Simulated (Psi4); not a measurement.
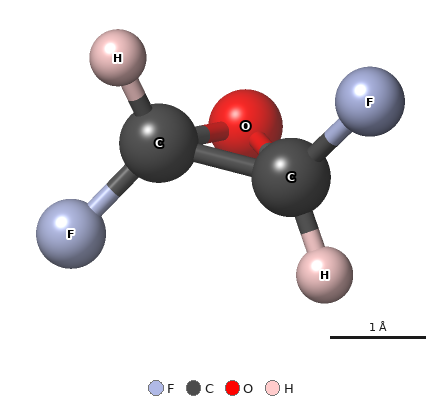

*The input geometry (ball-and-stick view, seen at a tilt).*

Run report: C2H2F2O, single-point calculation

- system: C2H2F2O, SMILES FC1OC1F
- method: r2SCAN/def2-TZVPP, RKS, dispersion D4 (Psi4 1.11)

The geometry comes from this level: own PBE0/def2-TZVP.

## Input file (job.inp)
```
memory 3300 MB

molecule system {
  F
  C 1 1.343867
  O 2 1.395262 1 115.21403
  C 3 1.395493 2 62.44804 1 -111.26675
  F 4 1.343731 3 115.21356 2 -111.27358
  H 2 1.086184 1 112.0324 3 136.74508
  H 4 1.086177 5 112.04969 3 136.73415
  units angstrom
  symmetry c1
}

set {
  basis                def2-TZVPP
  scf_type             df
  dft_radial_points    99
  dft_spherical_points 590
}

energy('r2scan-d4')
print_variables()
```

Run as:
```bash
psi4 -i job.inp -o job.out -n 2
```

## The program's output
```
Psi4 1.11 release

   => Loading Basis Set <=

    Name: DEF2-TZVPP
    Role: ORBITAL
    Keyword: BASIS

   => R2SCAN-D4(BJ,EEQ)ATM: Empirical Dispersion <=

        a1 =       0.515592
        a2 =       5.773429
       alp =      16.000000
        s6 =       1.000000
        s8 =       0.601875
        s9 =       1.000000
        ga =       3.000000
        gc =       2.000000
        wf =       6.000000

         ---------------------------------------------------------
                                   SCF
                              RKS Reference
                        2 Threads,   3147 MiB Core
         ---------------------------------------------------------

  ==> Geometry <==

    Molecular point group: c1
    Full point group: C1

    Geometry (in Angstrom), charge = 0, multiplicity = 1:

       Center              X                  Y                   Z               Mass
    ------------   -----------------  -----------------  -----------------  -----------------
         F            0.523716401101     0.336884770588    -1.727749335703    18.998403162730
         C            0.523716401101     0.336884770588    -0.383882335703    12.000000000000
         O            0.523716401101    -0.925440523804     0.210500453230    15.994914619570
         C           -0.629262921319    -0.150280763892     0.341522366407    12.000000000000
         F           -0.881434422931     0.295144197158     1.583947067630    18.998403162730
         H            1.213664099424     1.070194589786     0.023578784533     1.007825032230
         H           -1.525394479732    -0.518955112852    -0.149199479207     1.007825032230

  Running in c1 symmetry.

  Rotational constants: A =      0.50108  B =      0.11992  C =      0.10811 [cm^-1]
  Rotational constants: A =  15022.10911  B =   3594.98831  C =   3241.02972 [MHz]
  Nuclear repulsion =  181.655796519235281

  Charge       = 0
  Multiplicity = 1
  Electrons    = 40
  Nalpha       = 20
  Nbeta        = 20

  ==> Algorithm <==

  SCF Algorithm Type is DF.
  DIIS enabled.
  MOM disabled.
  Fractional occupation disabled.
  Guess Type is SAD.
  Energy threshold   = 1.00e-06
  Density threshold  = 1.00e-06
  Integral threshold = 1.00e-12

  ==> Primary Basis <==

  Basis Set: DEF2-TZVPP
    Blend: DEF2-TZVPP
    Number of shells: 67
    Number of basis functions: 183
    Number of Cartesian functions: 210
    Spherical Harmonics?: true
    Max angular momentum: 3

  ==> DFT Potential <==

   => LibXC <=

    Version 7.1.2

   => Composite Functional: R2SCAN-D4BJEEQATM <=

    r2SCAN Meta-GGA XC Functional  (0.1021/acs.jpclett.0c02405)

    Deriv               =              1
    GGA                 =           TRUE
    Meta                =           TRUE

    Exchange Hybrid     =          FALSE
    MP2 Hybrid          =          FALSE

   => Exchange Functionals <=

    1.0000   XC_MGGA_X_R2SCAN

   => Correlation Functionals <=

    1.0000   XC_MGGA_C_R2SCAN

   => LibXC Density Thresholds  <==

    XC_MGGA_C_R2SCAN:  1.00E-15
    XC_MGGA_X_R2SCAN:  1.00E-11

   => Molecular Quadrature <=

    Radial Scheme          =       TREUTLER
    Pruning Scheme         =           NONE
    Nuclear Scheme         =       TREUTLER

    Blocking Scheme        =         OCTREE
    BS radius alpha        =              1
    Pruning alpha          =              1
    Radial Points          =             99
    Spherical Points       =            590
    Total Points           =         390259
    Total Blocks           =           2859
    Max Points             =            256
    Max Functions          =            178
    Weights Tolerance      =       1.00E-15

   => Loading Basis Set <=

    Name: (DEF2-TZVPP AUX)
    Role: JKFIT
    Keyword: DF_BASIS_SCF

  ==> Integral Setup <==

  DFHelper Memory: AOs need 0.109 GiB; user supplied 0.109 GiB.
  SCF_SUBTYPE=INCORE selected. In-core MEM_DF algorithm will be used.
  Using in-core AOs.

  ==> MemDFJK: Density-Fitted J/K Matrices <==

    J tasked:                   Yes
    K tasked:                    No
    wK tasked:                   No
    Memory [MiB]:               112
    Algorithm:                 Core
    Schwarz Cutoff:           1E-12
    Mask sparsity (%):       2.9741
    Fitting Condition:        1E-10

   => Auxiliary Basis Set <=

  Basis Set: (DEF2-TZVPP AUX)
    Blend: DEF2-UNIVERSAL-JKFIT
    Number of shells: 137
    Number of basis functions: 417
    Number of Cartesian functions: 497
    Spherical Harmonics?: true
    Max angular momentum: 4

  Cached 50.0% of DFT collocation blocks in 1.949 [GiB].

  Minimum eigenvalue in the overlap matrix is 2.3947753557E-04.
  Reciprocal condition number of the overlap matrix is 3.1008515922E-05.
    Using symmetric orthogonalization.

  ==> Pre-Iterations <==

  SCF Guess: Superposition of Atomic Densities via on-the-fly atomic UHF (no occupation information).

   -------------------------
    Irrep   Nso     Nmo
   -------------------------
     A        183     183
   -------------------------
    Total     183     183
   -------------------------

  ==> Iterations <==

                           Total Energy        Delta E     RMS |[F,P]|

   @DF-RKS iter SAD:  -352.06691890505027   -3.52067e+02   0.00000e+00
   @DF-RKS iter   1:  -352.11872688105052   -5.18080e-02   3.36847e-03 DIIS/ADIIS
   @DF-RKS iter   2:  -352.01534093928421    1.03386e-01   4.38933e-03 DIIS/ADIIS
   @DF-RKS iter   3:  -352.24774746028265   -2.32407e-01   1.35911e-03 DIIS/ADIIS
   @DF-RKS iter   4:  -352.26917963589358   -2.14322e-02   1.94438e-04 DIIS/ADIIS
   @DF-RKS iter   5:  -352.26961950738212   -4.39871e-04   2.97569e-05 DIIS
   @DF-RKS iter   6:  -352.26962437330621   -4.86592e-06   2.08488e-05 DIIS
   @DF-RKS iter   7:  -352.26962911698121   -4.74367e-06   3.16174e-06 DIIS
   @DF-RKS iter   8:  -352.26962921601097   -9.90298e-08   4.74553e-07 DIIS
  Energy and wave function converged.

  ==> Post-Iterations <==

   Electrons on quadrature grid:
      Ntotal   =   39.9999993054 ; deviation = -6.946e-07

    Orbital Energies [Eh]
    ---------------------

    Doubly Occupied:

       1A    -24.512393     2A    -24.512324     3A    -19.012354
       4A    -10.186959     5A    -10.186689     6A     -1.217936
       7A     -1.203709     8A     -1.092371     9A     -0.673172
      10A     -0.641298    11A     -0.553231    12A     -0.539437
      13A     -0.480267    14A     -0.476854    15A     -0.442992
      16A     -0.403921    17A     -0.381551    18A     -0.355233
      19A     -0.309371    20A     -0.289427

    Virtual:

      21A      0.050844    22A      0.073621    23A      0.076313
      24A      0.090075    25A      0.093624    26A      0.127700
      27A      0.196650    28A      0.224438    29A      0.246736
      30A      0.278994    31A      0.300456    32A      0.325566
      33A      0.340297    34A      0.348944    35A      0.379626
      36A      0.433801    37A      0.438306    38A      0.475695
      39A      0.477235    40A      0.524100    41A      0.551134
      42A      0.661756    43A      0.676253    44A      0.686539
      45A      0.694319    46A      0.737672    47A      0.750378
      48A      0.783890    49A      0.803918    50A      0.805596
      51A      0.896250    52A      0.946426    53A      0.966380
      54A      0.978704    55A      0.992726    56A      1.002315
      57A      1.027711    58A      1.079708    59A      1.096066
      60A      1.115232    61A      1.162162    62A      1.335666
      63A      1.337116    64A      1.457512    65A      1.462928
      66A      1.512011    67A      1.525314    68A      1.584427
      69A      1.657085    70A      1.683641    71A      1.775655
      72A      1.792747    73A      1.888697    74A      1.911909
      75A      2.031892    76A      2.046070    77A      2.127836
      78A      2.138631    79A      2.196535    80A      2.246501
      81A      2.281498    82A      2.319981    83A      2.336682
      84A      2.415257    85A      2.418844    86A      2.444069
      87A      2.512831    88A      2.646846    89A      2.674375
      90A      2.733682    91A      2.765983    92A      2.787663
      93A      2.823191    94A      2.835579    95A      2.867096
      96A      2.905588    97A      2.940245    98A      3.013399
      99A      3.056635   100A      3.060613   101A      3.106097
     102A      3.119236   103A      3.151646   104A      3.168710
     105A      3.181607   106A      3.210050   107A      3.308505
     108A      3.341035   109A      3.405461   110A      3.503317
     111A      3.507745   112A      3.579750   113A      3.632625
     114A      3.643868   115A      3.696346   116A      3.796077
     117A      3.821878   118A      3.842689   119A      3.873290
     120A      3.925628   121A      3.979883   122A      4.023133
     123A      4.033749   124A      4.098109   125A      4.162092
     126A      4.252331   127A      4.265671   128A      4.362164
     129A      4.423341   130A      4.537269   131A      4.607809
     132A      4.770906   133A      4.771095   134A      4.821251
     135A      4.929539   136A      4.979331   137A      5.249735
     138A      5.289715   139A      5.344432   140A      5.356480
     141A      5.450145   142A      5.544399   143A      5.560286
     144A      5.725328   145A      5.869071   146A      5.951349
     147A      6.030227   148A      6.092453   149A      6.217447
     150A      6.682213   151A      6.783242   152A      6.838778
     153A      6.952894   154A      6.955591   155A      6.959881
     156A      6.960380   157A      7.058963   158A      7.078508
     159A      7.128995   160A      7.137287   161A      7.159600
     162A      7.274892   163A      7.374395   164A      7.453236
     165A      7.465313   166A      7.573550   167A      7.599421
     168A      7.851625   169A      8.447771   170A      8.461327
     171A      8.495672   172A      8.522248   173A      8.872327
     174A      8.877939   175A      9.003088   176A      9.037177
     177A      9.075020   178A      9.115249   179A     22.995403
     180A     23.145288   181A     43.876504   182A     57.197607
     183A     57.367973

    Final Occupation by Irrep:
              A
    DOCC [    20 ]
    NA   [    20 ]
    NB   [    20 ]

  @DF-RKS Final Energy:  -352.26962921601097

   => Energetics <=

    Nuclear Repulsion Energy =            181.6557965192352810
    One-Electron Energy =                -846.3501847940930247
    Two-Electron Energy =                 353.4291116297830513
    DFT Exchange-Correlation Energy =     -41.0035254024631399
    Empirical Dispersion Energy =          -0.0008271684731889
    VV10 Nonlocal Energy =                  0.0000000000000000
    Total Energy =                       -352.2696292160109692

Computation Completed

Properties will be evaluated at   0.000000,   0.000000,   0.000000 [a0]

Properties computed using the SCF density matrix

 Multipole Moments:

 ------------------------------------------------------------------------------------
     Multipole            Electronic (a.u.)      Nuclear  (a.u.)        Total (a.u.)
 ------------------------------------------------------------------------------------

 L = 1.  Multiply by 2.5417464519 to convert [e a0] to [Debye]
 Dipole X            :         -0.2401353            0.0477336           -0.1924018
 Dipole Y            :          0.4237030           -0.0839038            0.3397992
 Dipole Z            :         -0.0958238            0.0189024           -0.0769214
 Magnitude           :                                                    0.3979935

 ------------------------------------------------------------------------------------

	total time  =         31 seconds =       0.52 minutes

  Variable Map:
  ----------------------------------------------------------------------------
  "CURRENT ENERGY"                                    =>    -352.269629216011
  "CURRENT REFERENCE ENERGY"                          =>    -352.269629216011
  "DD SOLVATION ENERGY"                               =>       0.000000000000
  "DFT FUNCTIONAL TOTAL ENERGY"                       =>    -352.268802047538
  "DFT TOTAL ENERGY"                                  =>    -352.269629216011
  "DFT VV10 ENERGY"                                   =>       0.000000000000
  "DFT XC ENERGY"                                     =>     -41.003525402463
  "DISPERSION CORRECTION ENERGY"                      =>      -0.000827168473
  "GRID ELECTRONS ALPHA"                              =>      19.999999652678
  "GRID ELECTRONS BETA"                               =>      19.999999652678
  "GRID ELECTRONS TOTAL"                              =>      39.999999305356
  "NUCLEAR REPULSION ENERGY"                          =>     181.655796519235
  "ONE-ELECTRON ENERGY"                               =>    -846.350184794093
  "PCM POLARIZATION ENERGY"                           =>       0.000000000000
  "PE ENERGY"                                         =>       0.000000000000
  "R2SCAN-D4(BJ,EEQ)ATM DISPERSION CORRECTION ENERGY" =>      -0.000827168473
  "SCF ITERATION ENERGY"                              =>    -352.269629216011
  "SCF ITERATIONS"                                    =>       8.000000000000
  "SCF TOTAL ENERGY"                                  =>    -352.269629216011
  "TWO-ELECTRON ENERGY"                               =>     353.429111629783
  "XC GRID RADIAL POINTS"                             =>      99.000000000000
  "XC GRID SPHERICAL POINTS"                          =>     590.000000000000
  "XC GRID TOTAL POINTS"                              =>  390259.000000000000

  Array Variable Map:
  ----------------------------------------------------------------------------
  "CURRENT DIPOLE"                                    =>      -0.192401765084 ... -0.076921394885 1 by 3
  "SCF DIPOLE"                                        =>      -0.192401765084 ... -0.076921394885 1 by 3
  "SCF TOTAL ENERGIES"                                =>    -352.066918905050 ... -352.269629216011 1 by 9

    Psi4 run time: 0:00:30.68
```

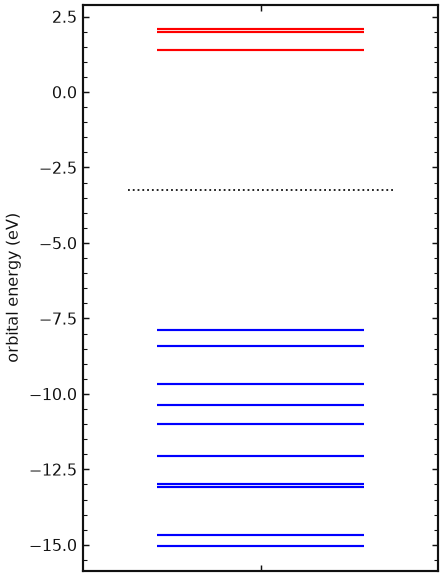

*Orbital energies near the frontier; the dotted line parts filled from empty levels, and levels within 0.02 eV of each other stand side by side.*

Highest filled −7.88 eV, lowest empty 1.38 eV, 9.26 eV apart.

## Summary

```csv
quantity,value
outcome,converged
total energy,−352.269629 hartree
dispersion energy,−0.000827 hartree
basis functions,183
HOMO,−7.88 eV
LUMO,1.38 eV
dipole moment,1.01 D
hardware,"2 threads of Intel Xeon @ 2.90GHz (Ice Lake), 64 GiB of memory available, shared host"
wall time,32 s (CPU time 1.8 min)
peak memory,2.4 GiB
```
